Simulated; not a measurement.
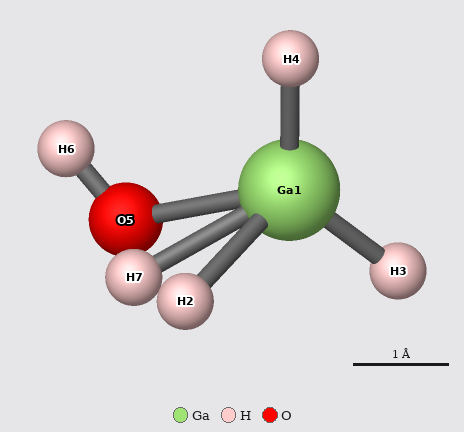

**Figure 1.** The starting structure (ball-and-stick view, seen at a tilt; atoms are numbered from 1 in the order of the input). Sticks mark near contacts. Bond lengths as drawn: Ga–H 1.57 to 1.89 Å, Ga–O 2.01 Å and H–O 0.98 Å.

# Run report: GaH$_{5}$O, molecular dynamics (part 1 of 3)

- system: GaH$_{5}$O
- method: RKS BLYP-D4/def2-SVP

It belongs to a series of runs on one base structure; here: dynamics from the highest image of the converged band. Figures and captions count atoms from 1; the log counts them from 0 in places.

### The program's output
```
Engine: dft, aarch64-unknown-linux-gnu
Functional definition: BLYP
  parameter beta = 0.0042
  parameter a = 0.04918
  parameter b = 0.132
  parameter c = 0.2533
  parameter d = 0.349
  exchange = b88_x(beta = beta)
  correlation = lyp_c(a = a, b = b, c = c, d = d)
788 factors; their error is unknown
mean field evaluation 1: about -54491.0429 eV, gradient 6.5e1 eV
mean field evaluation 2: about -54413.7613 eV, gradient 1.8e2 eV
mean field evaluation 4: about -54497.5458 eV, gradient 1.8e1 eV
mean field evaluation 8: about -54497.9744 eV, gradient 2.2e-1 eV
mean field evaluation 16: about -54497.9449 eV, gradient 4.6e-5 eV
mean field -54497.94488218 eV, -2002.7625343865 hartree, gradient 4.6e-5 eV, S^2 0.000000; 0 other end points of the search recorded, 0 dependent functions left out
the calculation of the forces begins
reference -54497.94519190 eV, -2002.7625457684 hartree; 22, 22 occupied and 49, 49 virtual orbitals, 788 factors
md step     0: t =     0.00 fs  T =   100.0 K  F+E_penalty+E_count = -54498.14807718 eV  E_kin = 0.064630 eV  conserved = -54498.08344718 eV  (26 SCF iters)
these checks for a lower state are left out or cut short: starts, cluster_reference, orbital_swaps, neighbouring_geometries, increment
788 factors; their error is unknown
mean field -54497.94477076 eV, -2002.7625302915 hartree, gradient 5.8e-6 eV, S^2 0.000000; 0 other end points of the search recorded, 0 dependent functions left out
the calculation of the forces begins
reference -54497.94508026 eV, -2002.7625416658 hartree; 22, 22 occupied and 49, 49 virtual orbitals, 788 factors
md step     1: t =     0.50 fs  T =    98.6 K  F+E_penalty+E_count = -54498.14719562 eV  E_kin = 0.063754 eV  conserved = -54498.08344133 eV  (30 SCF iters)
[... from here on the SCF iterations and repeated set-up lines of each step are left out, up to the last step ...]
md step     2: t =     1.00 fs  T =    94.6 K  F+E_penalty+E_count = -54498.14456686 eV  E_kin = 0.061142 eV  conserved = -54498.08342511 eV  (29 SCF iters)
md step     3: t =     1.50 fs  T =    88.3 K  F+E_penalty+E_count = -54498.14044657 eV  E_kin = 0.057046 eV  conserved = -54498.08340099 eV  (30 SCF iters)
md step     4: t =     2.00 fs  T =    80.2 K  F+E_penalty+E_count = -54498.13521621 eV  E_kin = 0.051843 eV  conserved = -54498.08337278 eV  (30 SCF iters)
md step     5: t =     2.50 fs  T =    71.1 K  F+E_penalty+E_count = -54498.12932691 eV  E_kin = 0.045984 eV  conserved = -54498.08334313 eV  (30 SCF iters)
md step     6: t =     3.00 fs  T =    61.8 K  F+E_penalty+E_count = -54498.12324739 eV  E_kin = 0.039932 eV  conserved = -54498.08331534 eV  (30 SCF iters)
md step     7: t =     3.50 fs  T =    52.8 K  F+E_penalty+E_count = -54498.11741931 eV  E_kin = 0.034129 eV  conserved = -54498.08329078 eV  (30 SCF iters)
md step     8: t =     4.00 fs  T =    44.8 K  F+E_penalty+E_count = -54498.11223398 eV  E_kin = 0.028964 eV  conserved = -54498.08326990 eV  (29 SCF iters)
md step     9: t =     4.50 fs  T =    38.3 K  F+E_penalty+E_count = -54498.10802399 eV  E_kin = 0.024771 eV  conserved = -54498.08325266 eV  (29 SCF iters)
md step    10: t =     5.00 fs  T =    33.8 K  F+E_penalty+E_count = -54498.10506302 eV  E_kin = 0.021824 eV  conserved = -54498.08323916 eV  (29 SCF iters)
md step    11: t =     5.50 fs  T =    31.5 K  F+E_penalty+E_count = -54498.10356422 eV  E_kin = 0.020334 eV  conserved = -54498.08323001 eV  (30 SCF iters)
md step    12: t =     6.00 fs  T =    31.6 K  F+E_penalty+E_count = -54498.10367063 eV  E_kin = 0.020444 eV  conserved = -54498.08322643 eV  (30 SCF iters)
md step    13: t =     6.50 fs  T =    34.4 K  F+E_penalty+E_count = -54498.10543665 eV  E_kin = 0.022207 eV  conserved = -54498.08323009 eV  (30 SCF iters)
md step    14: t =     7.00 fs  T =    39.6 K  F+E_penalty+E_count = -54498.10880507 eV  E_kin = 0.025563 eV  conserved = -54498.08324188 eV  (30 SCF iters)
md step    15: t =     7.50 fs  T =    46.9 K  F+E_penalty+E_count = -54498.11359194 eV  E_kin = 0.030330 eV  conserved = -54498.08326190 eV  (30 SCF iters)
md step    16: t =     8.00 fs  T =    56.0 K  F+E_penalty+E_count = -54498.11948944 eV  E_kin = 0.036201 eV  conserved = -54498.08328822 eV  (30 SCF iters)
md step    17: t =     8.50 fs  T =    66.2 K  F+E_penalty+E_count = -54498.12609755 eV  E_kin = 0.042781 eV  conserved = -54498.08331678 eV  (26 SCF iters)
md step    18: t =     9.00 fs  T =    76.8 K  F+E_penalty+E_count = -54498.13298449 eV  E_kin = 0.049641 eV  conserved = -54498.08334322 eV  (29 SCF iters)
md step    19: t =     9.50 fs  T =    87.3 K  F+E_penalty+E_count = -54498.13976002 eV  E_kin = 0.056397 eV  conserved = -54498.08336266 eV  (30 SCF iters)
md step    20: t =    10.00 fs  T =    97.1 K  F+E_penalty+E_count = -54498.14614763 eV  E_kin = 0.062776 eV  conserved = -54498.08337180 eV  (29 SCF iters)
md step    21: t =    10.50 fs  T =   106.2 K  F+E_penalty+E_count = -54498.15203601 eV  E_kin = 0.068667 eV  conserved = -54498.08336897 eV  (30 SCF iters)
md step    22: t =    11.00 fs  T =   114.7 K  F+E_penalty+E_count = -54498.15750499 eV  E_kin = 0.074150 eV  conserved = -54498.08335469 eV  (29 SCF iters)
md step    23: t =    11.50 fs  T =   123.0 K  F+E_penalty+E_count = -54498.16282429 eV  E_kin = 0.079494 eV  conserved = -54498.08333038 eV  (29 SCF iters)
md step    24: t =    12.00 fs  T =   131.7 K  F+E_penalty+E_count = -54498.16843245 eV  E_kin = 0.085133 eV  conserved = -54498.08329920 eV  (29 SCF iters)
md step    25: t =    12.50 fs  T =   141.8 K  F+E_penalty+E_count = -54498.17489502 eV  E_kin = 0.091629 eV  conserved = -54498.08326569 eV  (29 SCF iters)
md step    26: t =    13.00 fs  T =   154.1 K  F+E_penalty+E_count = -54498.18284193 eV  E_kin = 0.099605 eV  conserved = -54498.08323651 eV  (29 SCF iters)
md step    27: t =    13.50 fs  T =   169.7 K  F+E_penalty+E_count = -54498.19287613 eV  E_kin = 0.109655 eV  conserved = -54498.08322101 eV  (29 SCF iters)
md step    28: t =    14.00 fs  T =   189.1 K  F+E_penalty+E_count = -54498.20544745 eV  E_kin = 0.122216 eV  conserved = -54498.08323138 eV  (29 SCF iters, 3 dispersion substeps)
md step    29: t =    14.50 fs  T =   212.6 K  F+E_penalty+E_count = -54498.22069409 eV  E_kin = 0.137415 eV  conserved = -54498.08327949 eV  (29 SCF iters, 3 dispersion substeps)
md step    30: t =    15.00 fs  T =   239.7 K  F+E_penalty+E_count = -54498.23828664 eV  E_kin = 0.154914 eV  conserved = -54498.08337222 eV  (29 SCF iters, 3 dispersion substeps)
md step    31: t =    15.50 fs  T =   269.0 K  F+E_penalty+E_count = -54498.25735451 eV  E_kin = 0.173853 eV  conserved = -54498.08350103 eV  (29 SCF iters, 3 dispersion substeps)
md step    32: t =    16.00 fs  T =   298.6 K  F+E_penalty+E_count = -54498.27664010 eV  E_kin = 0.193011 eV  conserved = -54498.08362903 eV  (28 SCF iters, 3 dispersion substeps)
md step    33: t =    16.50 fs  T =   327.0 K  F+E_penalty+E_count = -54498.29504462 eV  E_kin = 0.211357 eV  conserved = -54498.08368805 eV  (29 SCF iters, 3 dispersion substeps)
md step    34: t =    17.00 fs  T =   354.3 K  F+E_penalty+E_count = -54498.31257873 eV  E_kin = 0.228976 eV  conserved = -54498.08360317 eV  (27 SCF iters, 3 dispersion substeps)
md step    35: t =    17.50 fs  T =   383.7 K  F+E_penalty+E_count = -54498.33132025 eV  E_kin = 0.247963 eV  conserved = -54498.08335730 eV  (27 SCF iters, 3 dispersion substeps)
md step    36: t =    18.00 fs  T =   421.5 K  F+E_penalty+E_count = -54498.35546046 eV  E_kin = 0.272400 eV  conserved = -54498.08306008 eV  (28 SCF iters, 3 dispersion substeps)
md step    37: t =    18.50 fs  T =   474.4 K  F+E_penalty+E_count = -54498.38955199 eV  E_kin = 0.306621 eV  conserved = -54498.08293065 eV  (27 SCF iters, 3 dispersion substeps)
md step    38: t =    19.00 fs  T =   544.9 K  F+E_penalty+E_count = -54498.43533937 eV  E_kin = 0.352194 eV  conserved = -54498.08314570 eV  (28 SCF iters, 3 dispersion substeps)
md step    39: t =    19.50 fs  T =   627.7 K  F+E_penalty+E_count = -54498.48935770 eV  E_kin = 0.405689 eV  conserved = -54498.08366916 eV  (27 SCF iters, 3 dispersion substeps)
md step    40: t =    20.00 fs  T =   710.7 K  F+E_penalty+E_count = -54498.54360162 eV  E_kin = 0.459344 eV  conserved = -54498.08425726 eV  (27 SCF iters, 3 dispersion substeps)
md step    41: t =    20.50 fs  T =   780.6 K  F+E_penalty+E_count = -54498.58913658 eV  E_kin = 0.504495 eV  conserved = -54498.08464114 eV  (26 SCF iters, 3 dispersion substeps)
md step    42: t =    21.00 fs  T =   828.4 K  F+E_penalty+E_count = -54498.62009659 eV  E_kin = 0.535404 eV  conserved = -54498.08469288 eV  (28 SCF iters, 3 dispersion substeps)
md step    43: t =    21.50 fs  T =   852.9 K  F+E_penalty+E_count = -54498.63567789 eV  E_kin = 0.551230 eV  conserved = -54498.08444753 eV  (28 SCF iters, 3 dispersion substeps)
md step    44: t =    22.00 fs  T =   859.8 K  F+E_penalty+E_count = -54498.63970676 eV  E_kin = 0.555678 eV  conserved = -54498.08402831 eV  (26 SCF iters, 3 dispersion substeps)
md step    45: t =    22.50 fs  T =   859.1 K  F+E_penalty+E_count = -54498.63880267 eV  E_kin = 0.555235 eV  conserved = -54498.08356803 eV  (27 SCF iters, 3 dispersion substeps)
md step    46: t =    23.00 fs  T =   862.0 K  F+E_penalty+E_count = -54498.64029044 eV  E_kin = 0.557114 eV  conserved = -54498.08317655 eV  (24 SCF iters, 3 dispersion substeps)
md step    47: t =    23.50 fs  T =   878.1 K  F+E_penalty+E_count = -54498.65044279 eV  E_kin = 0.567511 eV  conserved = -54498.08293213 eV  (25 SCF iters, 3 dispersion substeps)
md step    48: t =    24.00 fs  T =   913.3 K  F+E_penalty+E_count = -54498.67317680 eV  E_kin = 0.590284 eV  conserved = -54498.08289234 eV  (24 SCF iters, 3 dispersion substeps)
md step    49: t =    24.50 fs  T =   968.6 K  F+E_penalty+E_count = -54498.70911547 eV  E_kin = 0.626022 eV  conserved = -54498.08309383 eV  (24 SCF iters, 3 dispersion substeps)
md step    50: t =    25.00 fs  T =  1039.0 K  F+E_penalty+E_count = -54498.75503534 eV  E_kin = 0.671499 eV  conserved = -54498.08353588 eV  (24 SCF iters, 3 dispersion substeps)
md step    51: t =    25.50 fs  T =  1113.8 K  F+E_penalty+E_count = -54498.80397161 eV  E_kin = 0.719829 eV  conserved = -54498.08414277 eV  (24 SCF iters, 3 dispersion substeps)
md step    52: t =    26.00 fs  T =  1178.7 K  F+E_penalty+E_count = -54498.84653919 eV  E_kin = 0.761819 eV  conserved = -54498.08472025 eV  (25 SCF iters, 3 dispersion substeps)
md step    53: t =    26.50 fs  T =  1220.9 K  F+E_penalty+E_count = -54498.87404700 eV  E_kin = 0.789088 eV  conserved = -54498.08495907 eV  (24 SCF iters, 3 dispersion substeps)
md step    54: t =    27.00 fs  T =  1235.6 K  F+E_penalty+E_count = -54498.88316182 eV  E_kin = 0.798580 eV  conserved = -54498.08458228 eV  (24 SCF iters, 3 dispersion substeps)
md step    55: t =    27.50 fs  T =  1231.8 K  F+E_penalty+E_count = -54498.87974938 eV  E_kin = 0.796093 eV  conserved = -54498.08365618 eV  (24 SCF iters, 3 dispersion substeps)
md step    56: t =    28.00 fs  T =  1229.6 K  F+E_penalty+E_count = -54498.87747741 eV  E_kin = 0.794701 eV  conserved = -54498.08277638 eV  (24 SCF iters, 3 dispersion substeps)
md step    57: t =    28.50 fs  T =  1247.6 K  F+E_penalty+E_count = -54498.88902757 eV  E_kin = 0.806349 eV  conserved = -54498.08267860 eV  (25 SCF iters, 3 dispersion substeps)
md step    58: t =    29.00 fs  T =  1287.7 K  F+E_penalty+E_count = -54498.91574254 eV  E_kin = 0.832257 eV  conserved = -54498.08348595 eV  (23 SCF iters, 3 dispersion substeps)
md step    59: t =    29.50 fs  T =  1332.8 K  F+E_penalty+E_count = -54498.94595877 eV  E_kin = 0.861399 eV  conserved = -54498.08455959 eV  (23 SCF iters, 3 dispersion substeps)
md step    60: t =    30.00 fs  T =  1359.7 K  F+E_penalty+E_count = -54498.96396630 eV  E_kin = 0.878784 eV  conserved = -54498.08518203 eV  (24 SCF iters, 3 dispersion substeps)
md step    61: t =    30.50 fs  T =  1354.4 K  F+E_penalty+E_count = -54498.96045491 eV  E_kin = 0.875335 eV  conserved = -54498.08512016 eV  (23 SCF iters, 3 dispersion substeps)
md step    62: t =    31.00 fs  T =  1317.8 K  F+E_penalty+E_count = -54498.93629630 eV  E_kin = 0.851714 eV  conserved = -54498.08458199 eV  (24 SCF iters, 3 dispersion substeps)
md step    63: t =    31.50 fs  T =  1262.4 K  F+E_penalty+E_count = -54498.89980646 eV  E_kin = 0.815914 eV  conserved = -54498.08389248 eV  (23 SCF iters, 3 dispersion substeps)
md step    64: t =    32.00 fs  T =  1204.7 K  F+E_penalty+E_count = -54498.86189294 eV  E_kin = 0.778598 eV  conserved = -54498.08329455 eV  (24 SCF iters, 3 dispersion substeps)
md step    65: t =    32.50 fs  T =  1159.3 K  F+E_penalty+E_count = -54498.83218731 eV  E_kin = 0.749273 eV  conserved = -54498.08291402 eV  (24 SCF iters, 3 dispersion substeps)
md step    66: t =    33.00 fs  T =  1135.8 K  F+E_penalty+E_count = -54498.81689622 eV  E_kin = 0.734098 eV  conserved = -54498.08279867 eV  (24 SCF iters, 3 dispersion substeps)
md step    67: t =    33.50 fs  T =  1137.2 K  F+E_penalty+E_count = -54498.81791278 eV  E_kin = 0.734955 eV  conserved = -54498.08295770 eV  (24 SCF iters, 3 dispersion substeps)
md step    68: t =    34.00 fs  T =  1159.3 K  F+E_penalty+E_count = -54498.83263643 eV  E_kin = 0.749263 eV  conserved = -54498.08337364 eV  (24 SCF iters, 3 dispersion substeps)
md step    69: t =    34.50 fs  T =  1191.9 K  F+E_penalty+E_count = -54498.85432791 eV  E_kin = 0.770346 eV  conserved = -54498.08398146 eV  (25 SCF iters, 3 dispersion substeps)
md step    70: t =    35.00 fs  T =  1220.3 K  F+E_penalty+E_count = -54498.87330287 eV  E_kin = 0.788680 eV  conserved = -54498.08462271 eV  (24 SCF iters, 3 dispersion substeps)
md step    71: t =    35.50 fs  T =  1229.4 K  F+E_penalty+E_count = -54498.87958554 eV  E_kin = 0.794565 eV  conserved = -54498.08502023 eV  (23 SCF iters, 3 dispersion substeps)
md step    72: t =    36.00 fs  T =  1210.6 K  F+E_penalty+E_count = -54498.86727807 eV  E_kin = 0.782429 eV  conserved = -54498.08484917 eV  (22 SCF iters, 3 dispersion substeps)
md step    73: t =    36.50 fs  T =  1168.6 K  F+E_penalty+E_count = -54498.83927100 eV  E_kin = 0.755263 eV  conserved = -54498.08400753 eV  (23 SCF iters, 3 dispersion substeps)
md step    74: t =    37.00 fs  T =  1122.4 K  F+E_penalty+E_count = -54498.80830580 eV  E_kin = 0.725387 eV  conserved = -54498.08291835 eV  (24 SCF iters, 3 dispersion substeps)
md step    75: t =    37.50 fs  T =  1095.5 K  F+E_penalty+E_count = -54498.79040946 eV  E_kin = 0.708018 eV  conserved = -54498.08239168 eV  (25 SCF iters, 3 dispersion substeps)
md step    76: t =    38.00 fs  T =  1099.1 K  F+E_penalty+E_count = -54498.79321788 eV  E_kin = 0.710336 eV  conserved = -54498.08288179 eV  (25 SCF iters, 3 dispersion substeps)
md step    77: t =    38.50 fs  T =  1122.7 K  F+E_penalty+E_count = -54498.80956604 eV  E_kin = 0.725583 eV  conserved = -54498.08398294 eV  (25 SCF iters, 3 dispersion substeps)
md step    78: t =    39.00 fs  T =  1142.3 K  F+E_penalty+E_count = -54498.82315670 eV  E_kin = 0.738272 eV  conserved = -54498.08488427 eV  (26 SCF iters, 3 dispersion substeps)
md step    79: t =    39.50 fs  T =  1137.4 K  F+E_penalty+E_count = -54498.82024122 eV  E_kin = 0.735119 eV  conserved = -54498.08512183 eV  (25 SCF iters, 3 dispersion substeps)
md step    80: t =    40.00 fs  T =  1101.7 K  F+E_penalty+E_count = -54498.79677722 eV  E_kin = 0.712014 eV  conserved = -54498.08476316 eV  (25 SCF iters, 3 dispersion substeps)
md step    81: t =    40.50 fs  T =  1042.6 K  F+E_penalty+E_count = -54498.75791923 eV  E_kin = 0.673800 eV  conserved = -54498.08411881 eV  (25 SCF iters, 3 dispersion substeps)
md step    82: t =    41.00 fs  T =   974.9 K  F+E_penalty+E_count = -54498.71355431 eV  E_kin = 0.630084 eV  conserved = -54498.08346990 eV  (25 SCF iters, 3 dispersion substeps)
md step    83: t =    41.50 fs  T =   914.3 K  F+E_penalty+E_count = -54498.67392348 eV  E_kin = 0.590942 eV  conserved = -54498.08298128 eV  (24 SCF iters, 3 dispersion substeps)
md step    84: t =    42.00 fs  T =   872.9 K  F+E_penalty+E_count = -54498.64685835 eV  E_kin = 0.564129 eV  conserved = -54498.08272939 eV  (24 SCF iters, 3 dispersion substeps)
md step    85: t =    42.50 fs  T =   856.7 K  F+E_penalty+E_count = -54498.63641224 eV  E_kin = 0.553666 eV  conserved = -54498.08274582 eV  (25 SCF iters, 3 dispersion substeps)
md step    86: t =    43.00 fs  T =   865.3 K  F+E_penalty+E_count = -54498.64228077 eV  E_kin = 0.559241 eV  conserved = -54498.08303955 eV  (25 SCF iters, 3 dispersion substeps)
md step    87: t =    43.50 fs  T =   891.4 K  F+E_penalty+E_count = -54498.65971493 eV  E_kin = 0.576135 eV  conserved = -54498.08358022 eV  (25 SCF iters, 3 dispersion substeps)
md step    88: t =    44.00 fs  T =   922.0 K  F+E_penalty+E_count = -54498.68017030 eV  E_kin = 0.595920 eV  conserved = -54498.08424994 eV  (24 SCF iters, 3 dispersion substeps)
md step    89: t =    44.50 fs  T =   941.6 K  F+E_penalty+E_count = -54498.69336809 eV  E_kin = 0.608571 eV  conserved = -54498.08479723 eV  (25 SCF iters, 3 dispersion substeps)
md step    90: t =    45.00 fs  T =   938.4 K  F+E_penalty+E_count = -54498.69132714 eV  E_kin = 0.606459 eV  conserved = -54498.08486851 eV  (25 SCF iters, 3 dispersion substeps)
md step    91: t =    45.50 fs  T =   911.9 K  F+E_penalty+E_count = -54498.67358309 eV  E_kin = 0.589341 eV  conserved = -54498.08424221 eV  (25 SCF iters, 3 dispersion substeps)
md step    92: t =    46.00 fs  T =   877.1 K  F+E_penalty+E_count = -54498.65003117 eV  E_kin = 0.566848 eV  conserved = -54498.08318270 eV  (27 SCF iters, 3 dispersion substeps)
md step    93: t =    46.50 fs  T =   857.2 K  F+E_penalty+E_count = -54498.63650789 eV  E_kin = 0.554032 eV  conserved = -54498.08247597 eV  (27 SCF iters, 3 dispersion substeps)
md step    94: t =    47.00 fs  T =   867.3 K  F+E_penalty+E_count = -54498.64327544 eV  E_kin = 0.560513 eV  conserved = -54498.08276229 eV  (27 SCF iters, 3 dispersion substeps)
```

The BLYP-D4/def2-SVP dynamics run behind this (7 atoms in its input) needed 4.5 min (wall time) on one thread of Arm Neoverse V2, with a peak memory of 0.11 GiB. The command was `dft run input.yaml --threads 1 --pin off --max-ram 2048MiB --backend cpu --events-out ev --progress --plain --runs-dir out`. The host was shared with other jobs. The program was a development build.
